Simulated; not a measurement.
Molecular dynamics, with input and output: CH$_{3}$OSSi (charge +1) (part 1 of 2)

- system: CH$_{3}$OSSi, charge +1, SMILES [SiH+]=COS
- method: RKS B3LYP/def2-SVP

It belongs to a series of runs on one base structure; here: dynamics from the start. Figures and captions count atoms from 1; the log counts them from 0 in places.

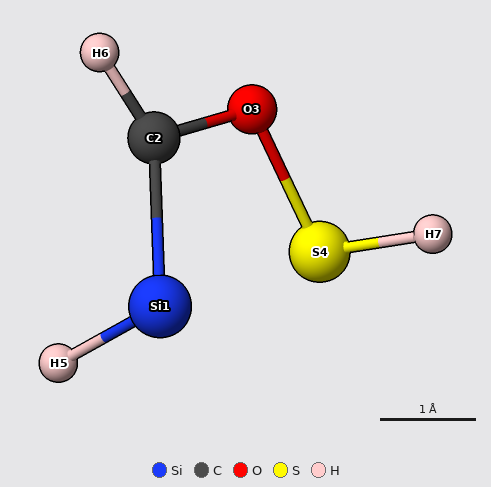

*The structure as given in the input (ball-and-stick view, seen at a tilt; atoms are numbered from 1 in the order of the input).*

Key numbers

```tsv
quantity	value
outcome	finished
mean temperature over the second half	194 K
trajectory	150 steps, 75 fs
ensemble	nve
temperature in the input	400.0 K
time step	0.5 fs
potential energy (last step)	−21827.4737 eV
mean-field energy (last step)	−21827.4737 eV
largest force (length of the vector) (last step)	2.033 eV/Å
hardware	1 thread of Arm Neoverse V2, 24 GiB of memory available, shared host
wall time	6.2 min
peak memory	0.14 GiB
```

So short a trajectory is not equilibrated.

Input
```yaml
crystal:
  periodic: [false, false, false]
  atoms:
    - { symbol: Si, position_ang: [-1.294436, 0.068822, 0.744708] }
    - { symbol: C, position_ang: [0.305492, 0.919128, 0.19896] }
    - { symbol: O, position_ang: [1.173647, 0.084434, -0.298338] }
    - { symbol: S, position_ang: [0.304332, -1.349748, -0.789673] }
    - { symbol: H, position_ang: [-2.191632, 0.562754, -0.363587] }
    - { symbol: H, position_ang: [0.763101, 1.898036, 0.422572] }
    - { symbol: H, position_ang: [0.939495, -2.183417, 0.085358] }
total_charge: 1
basis:
  gaussian: { orbitals: def2-SVP }
hamiltonian:
  xc: b3lyp
md:
  timestep: 0.5
  n_steps: 150
  ensemble: nve
  temperature: 400.0
  initial_velocities: maxwell_boltzmann
  seed: 448400
```

Launched with:
```bash
dft run input.yaml --threads 1 --pin off --max-ram 2048MiB --backend cpu --events-out ev --progress --plain --runs-dir out
```

Log
```
Engine: dft, aarch64-unknown-linux-gnu
Functional definition: B3LYP
  parameter a0 = 0.2
  parameter ax = 0.72
  parameter ac = 0.81
  exchange = (1 - a0 - ax)*slater_x + ax*b88_x + a0*exact_x
  correlation = (1 - ac)*vwn_rpa_c + ac*lyp_c
819 factors; integrals over basis functions are off by at most 3.3e-4 eV
mean field evaluation 1: about -21802.7131 eV, gradient 9.4e1 eV
mean field evaluation 2: about -21519.0463 eV, gradient 2.5e2 eV
mean field evaluation 4: about -21822.1065 eV, gradient 5.3e1 eV
mean field evaluation 8: about -21827.5769 eV, gradient 2.7e-1 eV
mean field evaluation 16: about -21827.5923 eV, gradient 4.2e-5 eV
mean field -21827.59233183 eV, -802.1492229211 hartree, gradient 4.2e-5 eV, S^2 0.000000; 0 other end points of the search recorded, 0 dependent functions left out
the calculation of the forces begins
reference -21827.59253906 eV, -802.1492305370 hartree; 23, 23 occupied and 56, 56 virtual orbitals, 819 factors
md step     0: t =     0.00 fs  T =   400.0 K  F+E_penalty+E_count = -21827.59233183 eV  E_kin = 0.258520 eV  conserved = -21827.33381183 eV  (29 SCF iters)
these checks for a lower state are left out or cut short: starts, cluster_reference, orbital_swaps, neighbouring_geometries, increment
819 factors; integrals over basis functions are off by at most 3.2e-4 eV
mean field -21827.58628612 eV, -802.1490007454 hartree, gradient 1.1e-5 eV, S^2 0.000000; 0 other end points of the search recorded, 0 dependent functions left out
the calculation of the forces begins
reference -21827.58649281 eV, -802.1490083411 hartree; 23, 23 occupied and 56, 56 virtual orbitals, 819 factors
md step     1: t =     0.50 fs  T =   390.7 K  F+E_penalty+E_count = -21827.58628612 eV  E_kin = 0.252538 eV  conserved = -21827.33374787 eV  (31 SCF iters)
[... from here on the SCF iterations and repeated set-up lines of each step are left out, up to the last step ...]
md step     2: t =     1.00 fs  T =   365.1 K  F+E_penalty+E_count = -21827.56951422 eV  E_kin = 0.235971 eV  conserved = -21827.33354307 eV  (31 SCF iters)
md step     3: t =     1.50 fs  T =   328.0 K  F+E_penalty+E_count = -21827.54525021 eV  E_kin = 0.211996 eV  conserved = -21827.33325404 eV  (31 SCF iters)
md step     4: t =     2.00 fs  T =   286.3 K  F+E_penalty+E_count = -21827.51801678 eV  E_kin = 0.185045 eV  conserved = -21827.33297198 eV  (31 SCF iters)
md step     5: t =     2.50 fs  T =   246.7 K  F+E_penalty+E_count = -21827.49222078 eV  E_kin = 0.159436 eV  conserved = -21827.33278444 eV  (31 SCF iters)
md step     6: t =     3.00 fs  T =   213.7 K  F+E_penalty+E_count = -21827.47082019 eV  E_kin = 0.138087 eV  conserved = -21827.33273296 eV  (31 SCF iters)
md step     7: t =     3.50 fs  T =   188.6 K  F+E_penalty+E_count = -21827.45468062 eV  E_kin = 0.121884 eV  conserved = -21827.33279705 eV  (31 SCF iters)
md step     8: t =     4.00 fs  T =   170.1 K  F+E_penalty+E_count = -21827.44285864 eV  E_kin = 0.109944 eV  conserved = -21827.33291439 eV  (31 SCF iters)
md step     9: t =     4.50 fs  T =   155.5 K  F+E_penalty+E_count = -21827.43353494 eV  E_kin = 0.100518 eV  conserved = -21827.33301736 eV  (31 SCF iters)
md step    10: t =     5.00 fs  T =   142.3 K  F+E_penalty+E_count = -21827.42505491 eV  E_kin = 0.091993 eV  conserved = -21827.33306227 eV  (31 SCF iters)
md step    11: t =     5.50 fs  T =   129.3 K  F+E_penalty+E_count = -21827.41662745 eV  E_kin = 0.083588 eV  conserved = -21827.33303914 eV  (33 SCF iters)
md step    12: t =     6.00 fs  T =   116.9 K  F+E_penalty+E_count = -21827.40851735 eV  E_kin = 0.075553 eV  conserved = -21827.33296445 eV  (33 SCF iters)
md step    13: t =     6.50 fs  T =   106.7 K  F+E_penalty+E_count = -21827.40181729 eV  E_kin = 0.068950 eV  conserved = -21827.33286752 eV  (33 SCF iters)
md step    14: t =     7.00 fs  T =   100.9 K  F+E_penalty+E_count = -21827.39799500 eV  E_kin = 0.065215 eV  conserved = -21827.33278007 eV  (33 SCF iters)
md step    15: t =     7.50 fs  T =   101.6 K  F+E_penalty+E_count = -21827.39839643 eV  E_kin = 0.065669 eV  conserved = -21827.33272786 eV  (27 SCF iters)
md step    16: t =     8.00 fs  T =   110.0 K  F+E_penalty+E_count = -21827.40383412 eV  E_kin = 0.071108 eV  conserved = -21827.33272602 eV  (27 SCF iters)
md step    17: t =     8.50 fs  T =   126.2 K  F+E_penalty+E_count = -21827.41433130 eV  E_kin = 0.081553 eV  conserved = -21827.33277861 eV  (26 SCF iters)
md step    18: t =     9.00 fs  T =   148.8 K  F+E_penalty+E_count = -21827.42904927 eV  E_kin = 0.096170 eV  conserved = -21827.33287884 eV  (26 SCF iters)
md step    19: t =     9.50 fs  T =   175.5 K  F+E_penalty+E_count = -21827.44640267 eV  E_kin = 0.113395 eV  conserved = -21827.33300750 eV  (29 SCF iters)
md step    20: t =    10.00 fs  T =   203.0 K  F+E_penalty+E_count = -21827.46435613 eV  E_kin = 0.131219 eV  conserved = -21827.33313745 eV  (33 SCF iters)
md step    21: t =    10.50 fs  T =   228.4 K  F+E_penalty+E_count = -21827.48084922 eV  E_kin = 0.147610 eV  conserved = -21827.33323918 eV  (32 SCF iters)
md step    22: t =    11.00 fs  T =   249.1 K  F+E_penalty+E_count = -21827.49425231 eV  E_kin = 0.160962 eV  conserved = -21827.33329080 eV  (33 SCF iters)
md step    23: t =    11.50 fs  T =   263.7 K  F+E_penalty+E_count = -21827.50369981 eV  E_kin = 0.170411 eV  conserved = -21827.33328870 eV  (32 SCF iters)
md step    24: t =    12.00 fs  T =   272.2 K  F+E_penalty+E_count = -21827.50914423 eV  E_kin = 0.175892 eV  conserved = -21827.33325196 eV  (31 SCF iters)
md step    25: t =    12.50 fs  T =   275.2 K  F+E_penalty+E_count = -21827.51107386 eV  E_kin = 0.177860 eV  conserved = -21827.33321370 eV  (31 SCF iters)
md step    26: t =    13.00 fs  T =   273.6 K  F+E_penalty+E_count = -21827.51002622 eV  E_kin = 0.176825 eV  conserved = -21827.33320114 eV  (31 SCF iters)
md step    27: t =    13.50 fs  T =   267.6 K  F+E_penalty+E_count = -21827.50618960 eV  E_kin = 0.172973 eV  conserved = -21827.33321697 eV  (31 SCF iters)
md step    28: t =    14.00 fs  T =   257.0 K  F+E_penalty+E_count = -21827.49935852 eV  E_kin = 0.166121 eV  conserved = -21827.33323800 eV  (31 SCF iters)
md step    29: t =    14.50 fs  T =   241.4 K  F+E_penalty+E_count = -21827.48926700 eV  E_kin = 0.156035 eV  conserved = -21827.33323219 eV  (31 SCF iters)
md step    30: t =    15.00 fs  T =   221.1 K  F+E_penalty+E_count = -21827.47605242 eV  E_kin = 0.142872 eV  conserved = -21827.33318073 eV  (31 SCF iters)
md step    31: t =    15.50 fs  T =   197.2 K  F+E_penalty+E_count = -21827.46052701 eV  E_kin = 0.127436 eV  conserved = -21827.33309058 eV  (31 SCF iters)
md step    32: t =    16.00 fs  T =   171.9 K  F+E_penalty+E_count = -21827.44409046 eV  E_kin = 0.111106 eV  conserved = -21827.33298458 eV  (31 SCF iters)
md step    33: t =    16.50 fs  T =   147.8 K  F+E_penalty+E_count = -21827.42838249 eV  E_kin = 0.095493 eV  conserved = -21827.33288962 eV  (32 SCF iters)
md step    34: t =    17.00 fs  T =   127.0 K  F+E_penalty+E_count = -21827.41488268 eV  E_kin = 0.082060 eV  conserved = -21827.33282243 eV  (32 SCF iters)
md step    35: t =    17.50 fs  T =   111.2 K  F+E_penalty+E_count = -21827.40464716 eV  E_kin = 0.071860 eV  conserved = -21827.33278706 eV  (32 SCF iters)
md step    36: t =    18.00 fs  T =   101.3 K  F+E_penalty+E_count = -21827.39822945 eV  E_kin = 0.065450 eV  conserved = -21827.33277975 eV  (32 SCF iters)
md step    37: t =    18.50 fs  T =    97.4 K  F+E_penalty+E_count = -21827.39572813 eV  E_kin = 0.062933 eV  conserved = -21827.33279480 eV  (32 SCF iters)
md step    38: t =    19.00 fs  T =    99.1 K  F+E_penalty+E_count = -21827.39687820 eV  E_kin = 0.064052 eV  conserved = -21827.33282653 eV  (29 SCF iters)
md step    39: t =    19.50 fs  T =   105.6 K  F+E_penalty+E_count = -21827.40114629 eV  E_kin = 0.068277 eV  conserved = -21827.33286883 eV  (32 SCF iters)
md step    40: t =    20.00 fs  T =   115.9 K  F+E_penalty+E_count = -21827.40783989 eV  E_kin = 0.074928 eV  conserved = -21827.33291234 eV  (32 SCF iters)
md step    41: t =    20.50 fs  T =   128.9 K  F+E_penalty+E_count = -21827.41626531 eV  E_kin = 0.083322 eV  conserved = -21827.33294368 eV  (32 SCF iters)
md step    42: t =    21.00 fs  T =   143.9 K  F+E_penalty+E_count = -21827.42593835 eV  E_kin = 0.092989 eV  conserved = -21827.33294912 eV  (32 SCF iters)
md step    43: t =    21.50 fs  T =   160.7 K  F+E_penalty+E_count = -21827.43678260 eV  E_kin = 0.103859 eV  conserved = -21827.33292392 eV  (26 SCF iters)
md step    44: t =    22.00 fs  T =   179.9 K  F+E_penalty+E_count = -21827.44918095 eV  E_kin = 0.116299 eV  conserved = -21827.33288200 eV  (26 SCF iters)
md step    45: t =    22.50 fs  T =   202.5 K  F+E_penalty+E_count = -21827.46374675 eV  E_kin = 0.130890 eV  conserved = -21827.33285687 eV  (26 SCF iters)
md step    46: t =    23.00 fs  T =   228.9 K  F+E_penalty+E_count = -21827.48080653 eV  E_kin = 0.147917 eV  conserved = -21827.33288987 eV  (31 SCF iters)
md step    47: t =    23.50 fs  T =   258.1 K  F+E_penalty+E_count = -21827.49979091 eV  E_kin = 0.166785 eV  conserved = -21827.33300564 eV  (31 SCF iters)
md step    48: t =    24.00 fs  T =   287.3 K  F+E_penalty+E_count = -21827.51889118 eV  E_kin = 0.185700 eV  conserved = -21827.33319153 eV  (31 SCF iters)
md step    49: t =    24.50 fs  T =   312.4 K  F+E_penalty+E_count = -21827.53527209 eV  E_kin = 0.201875 eV  conserved = -21827.33339684 eV  (31 SCF iters)
md step    50: t =    25.00 fs  T =   328.5 K  F+E_penalty+E_count = -21827.54584163 eV  E_kin = 0.212285 eV  conserved = -21827.33355630 eV  (31 SCF iters)
md step    51: t =    25.50 fs  T =   332.1 K  F+E_penalty+E_count = -21827.54825077 eV  E_kin = 0.214634 eV  conserved = -21827.33361648 eV  (31 SCF iters)
md step    52: t =    26.00 fs  T =   322.1 K  F+E_penalty+E_count = -21827.54169905 eV  E_kin = 0.208142 eV  conserved = -21827.33355687 eV  (31 SCF iters)
md step    53: t =    26.50 fs  T =   299.9 K  F+E_penalty+E_count = -21827.52724342 eV  E_kin = 0.193850 eV  conserved = -21827.33339329 eV  (31 SCF iters)
md step    54: t =    27.00 fs  T =   269.8 K  F+E_penalty+E_count = -21827.50755283 eV  E_kin = 0.174384 eV  conserved = -21827.33316865 eV  (31 SCF iters)
md step    55: t =    27.50 fs  T =   237.2 K  F+E_penalty+E_count = -21827.48623762 eV  E_kin = 0.153299 eV  conserved = -21827.33293885 eV  (31 SCF iters)
md step    56: t =    28.00 fs  T =   207.7 K  F+E_penalty+E_count = -21827.46696704 eV  E_kin = 0.134207 eV  conserved = -21827.33275957 eV  (26 SCF iters)
md step    57: t =    28.50 fs  T =   185.6 K  F+E_penalty+E_count = -21827.45259754 eV  E_kin = 0.119925 eV  conserved = -21827.33267213 eV  (25 SCF iters)
md step    58: t =    29.00 fs  T =   173.0 K  F+E_penalty+E_count = -21827.44452392 eV  E_kin = 0.111830 eV  conserved = -21827.33269382 eV  (29 SCF iters)
md step    59: t =    29.50 fs  T =   169.6 K  F+E_penalty+E_count = -21827.44241150 eV  E_kin = 0.109598 eV  conserved = -21827.33281361 eV  (26 SCF iters)
md step    60: t =    30.00 fs  T =   172.3 K  F+E_penalty+E_count = -21827.44438028 eV  E_kin = 0.111386 eV  conserved = -21827.33299423 eV  (32 SCF iters)
md step    61: t =    30.50 fs  T =   177.0 K  F+E_penalty+E_count = -21827.44760143 eV  E_kin = 0.114421 eV  conserved = -21827.33318086 eV  (32 SCF iters)
md step    62: t =    31.00 fs  T =   179.3 K  F+E_penalty+E_count = -21827.44916515 eV  E_kin = 0.115850 eV  conserved = -21827.33331493 eV  (32 SCF iters)
md step    63: t =    31.50 fs  T =   175.9 K  F+E_penalty+E_count = -21827.44701146 eV  E_kin = 0.113663 eV  conserved = -21827.33334829 eV  (32 SCF iters)
md step    64: t =    32.00 fs  T =   166.2 K  F+E_penalty+E_count = -21827.44068365 eV  E_kin = 0.107426 eV  conserved = -21827.33325811 eV  (32 SCF iters)
md step    65: t =    32.50 fs  T =   152.5 K  F+E_penalty+E_count = -21827.43165135 eV  E_kin = 0.098587 eV  conserved = -21827.33306431 eV  (32 SCF iters)
md step    66: t =    33.00 fs  T =   139.5 K  F+E_penalty+E_count = -21827.42297679 eV  E_kin = 0.090146 eV  conserved = -21827.33283125 eV  (32 SCF iters)
md step    67: t =    33.50 fs  T =   132.5 K  F+E_penalty+E_count = -21827.41829513 eV  E_kin = 0.085645 eV  conserved = -21827.33265059 eV  (32 SCF iters)
md step    68: t =    34.00 fs  T =   135.9 K  F+E_penalty+E_count = -21827.42040356 eV  E_kin = 0.087803 eV  conserved = -21827.33260007 eV  (32 SCF iters)
md step    69: t =    34.50 fs  T =   150.7 K  F+E_penalty+E_count = -21827.43007925 eV  E_kin = 0.097376 eV  conserved = -21827.33270308 eV  (32 SCF iters)
md step    70: t =    35.00 fs  T =   174.6 K  F+E_penalty+E_count = -21827.44573427 eV  E_kin = 0.112819 eV  conserved = -21827.33291553 eV  (32 SCF iters)
md step    71: t =    35.50 fs  T =   202.6 K  F+E_penalty+E_count = -21827.46408138 eV  E_kin = 0.130928 eV  conserved = -21827.33315359 eV  (32 SCF iters)
md step    72: t =    36.00 fs  T =   229.1 K  F+E_penalty+E_count = -21827.48140098 eV  E_kin = 0.148061 eV  conserved = -21827.33334042 eV  (31 SCF iters)
md step    73: t =    36.50 fs  T =   249.6 K  F+E_penalty+E_count = -21827.49473005 eV  E_kin = 0.161293 eV  conserved = -21827.33343687 eV  (31 SCF iters)
md step    74: t =    37.00 fs  T =   261.6 K  F+E_penalty+E_count = -21827.50249635 eV  E_kin = 0.169051 eV  conserved = -21827.33344523 eV  (31 SCF iters)
md step    75: t =    37.50 fs  T =   264.8 K  F+E_penalty+E_count = -21827.50452634 eV  E_kin = 0.171136 eV  conserved = -21827.33339062 eV  (31 SCF iters)
md step    76: t =    38.00 fs  T =   260.5 K  F+E_penalty+E_count = -21827.50166597 eV  E_kin = 0.168361 eV  conserved = -21827.33330488 eV  (31 SCF iters)
md step    77: t =    38.50 fs  T =   250.8 K  F+E_penalty+E_count = -21827.49529430 eV  E_kin = 0.162082 eV  conserved = -21827.33321202 eV  (29 SCF iters)
md step    78: t =    39.00 fs  T =   238.0 K  F+E_penalty+E_count = -21827.48692692 eV  E_kin = 0.153799 eV  conserved = -21827.33312762 eV  (31 SCF iters)
md step    79: t =    39.50 fs  T =   224.2 K  F+E_penalty+E_count = -21827.47794749 eV  E_kin = 0.144886 eV  conserved = -21827.33306120 eV  (31 SCF iters)
md step    80: t =    40.00 fs  T =   211.1 K  F+E_penalty+E_count = -21827.46942829 eV  E_kin = 0.136405 eV  conserved = -21827.33302318 eV  (32 SCF iters)
md step    81: t =    40.50 fs  T =   199.5 K  F+E_penalty+E_count = -21827.46197179 eV  E_kin = 0.128950 eV  conserved = -21827.33302160 eV  (32 SCF iters)
md step    82: t =    41.00 fs  T =   189.6 K  F+E_penalty+E_count = -21827.45558600 eV  E_kin = 0.122526 eV  conserved = -21827.33305979 eV  (32 SCF iters)
md step    83: t =    41.50 fs  T =   180.3 K  F+E_penalty+E_count = -21827.44966722 eV  E_kin = 0.116542 eV  conserved = -21827.33312512 eV  (31 SCF iters)
md step    84: t =    42.00 fs  T =   170.3 K  F+E_penalty+E_count = -21827.44322603 eV  E_kin = 0.110041 eV  conserved = -21827.33318481 eV  (31 SCF iters)
md step    85: t =    42.50 fs  T =   158.2 K  F+E_penalty+E_count = -21827.43540946 eV  E_kin = 0.102216 eV  conserved = -21827.33319385 eV  (31 SCF iters)
md step    86: t =    43.00 fs  T =   144.0 K  F+E_penalty+E_count = -21827.42618052 eV  E_kin = 0.093062 eV  conserved = -21827.33311886 eV  (32 SCF iters)
md step    87: t =    43.50 fs  T =   129.7 K  F+E_penalty+E_count = -21827.41678959 eV  E_kin = 0.083822 eV  conserved = -21827.33296727 eV  (32 SCF iters)
md step    88: t =    44.00 fs  T =   118.9 K  F+E_penalty+E_count = -21827.40961621 eV  E_kin = 0.076817 eV  conserved = -21827.33279900 eV  (32 SCF iters)
md step    89: t =    44.50 fs  T =   115.3 K  F+E_penalty+E_count = -21827.40723803 eV  E_kin = 0.074538 eV  conserved = -21827.33270035 eV  (32 SCF iters)
md step    90: t =    45.00 fs  T =   121.3 K  F+E_penalty+E_count = -21827.41112373 eV  E_kin = 0.078392 eV  conserved = -21827.33273192 eV  (32 SCF iters)
md step    91: t =    45.50 fs  T =   135.9 K  F+E_penalty+E_count = -21827.42073120 eV  E_kin = 0.087845 eV  conserved = -21827.33288622 eV  (32 SCF iters)
md step    92: t =    46.00 fs  T =   155.6 K  F+E_penalty+E_count = -21827.43362574 eV  E_kin = 0.100534 eV  conserved = -21827.33309156 eV  (32 SCF iters)
md step    93: t =    46.50 fs  T =   175.3 K  F+E_penalty+E_count = -21827.44655991 eV  E_kin = 0.113302 eV  conserved = -21827.33325794 eV  (32 SCF iters)
md step    94: t =    47.00 fs  T =   191.1 K  F+E_penalty+E_count = -21827.45684658 eV  E_kin = 0.123520 eV  conserved = -21827.33332647 eV  (32 SCF iters)
md step    95: t =    47.50 fs  T =   201.1 K  F+E_penalty+E_count = -21827.46329093 eV  E_kin = 0.130001 eV  conserved = -21827.33328946 eV  (32 SCF iters)
md step    96: t =    48.00 fs  T =   206.1 K  F+E_penalty+E_count = -21827.46635368 eV  E_kin = 0.133175 eV  conserved = -21827.33317857 eV  (29 SCF iters)
md step    97: t =    48.50 fs  T =   208.3 K  F+E_penalty+E_count = -21827.46768161 eV  E_kin = 0.134638 eV  conserved = -21827.33304372 eV  (32 SCF iters)
md step    98: t =    49.00 fs  T =   211.1 K  F+E_penalty+E_count = -21827.46934461 eV  E_kin = 0.136413 eV  conserved = -21827.33293139 eV  (32 SCF iters)
md step    99: t =    49.50 fs  T =   217.0 K  F+E_penalty+E_count = -21827.47310030 eV  E_kin = 0.140227 eV  conserved = -21827.33287379 eV  (32 SCF iters)
md step   100: t =    50.00 fs  T =   227.4 K  F+E_penalty+E_count = -21827.47986657 eV  E_kin = 0.146981 eV  conserved = -21827.33288585 eV  (31 SCF iters)
md step   101: t =    50.50 fs  T =   242.1 K  F+E_penalty+E_count = -21827.48946474 eV  E_kin = 0.156498 eV  conserved = -21827.33296723 eV  (31 SCF iters)
md step   102: t =    51.00 fs  T =   259.2 K  F+E_penalty+E_count = -21827.50062475 eV  E_kin = 0.167523 eV  conserved = -21827.33310220 eV  (31 SCF iters)
md step   103: t =    51.50 fs  T =   275.4 K  F+E_penalty+E_count = -21827.51123181 eV  E_kin = 0.177969 eV  conserved = -21827.33326308 eV  (32 SCF iters)
md step   104: t =    52.00 fs  T =   286.8 K  F+E_penalty+E_count = -21827.51877608 eV  E_kin = 0.185364 eV  conserved = -21827.33341240 eV  (31 SCF iters)
md step   105: t =    52.50 fs  T =   290.0 K  F+E_penalty+E_count = -21827.52096034 eV  E_kin = 0.187453 eV  conserved = -21827.33350684 eV  (31 SCF iters)
md step   106: t =    53.00 fs  T =   283.0 K  F+E_penalty+E_count = -21827.51638295 eV  E_kin = 0.182875 eV  conserved = -21827.33350797 eV  (33 SCF iters)
md step   107: t =    53.50 fs  T =   265.7 K  F+E_penalty+E_count = -21827.50513458 eV  E_kin = 0.171739 eV  conserved = -21827.33339576 eV  (32 SCF iters)
md step   108: t =    54.00 fs  T =   241.2 K  F+E_penalty+E_count = -21827.48907566 eV  E_kin = 0.155888 eV  conserved = -21827.33318802 eV  (33 SCF iters)
md step   109: t =    54.50 fs  T =   214.4 K  F+E_penalty+E_count = -21827.47152798 eV  E_kin = 0.138581 eV  conserved = -21827.33294735 eV  (33 SCF iters)
md step   110: t =    55.00 fs  T =   191.1 K  F+E_penalty+E_count = -21827.45628097 eV  E_kin = 0.123516 eV  conserved = -21827.33276493 eV  (33 SCF iters)
md step   111: t =    55.50 fs  T =   175.6 K  F+E_penalty+E_count = -21827.44618177 eV  E_kin = 0.113463 eV  conserved = -21827.33271883 eV  (33 SCF iters)
```
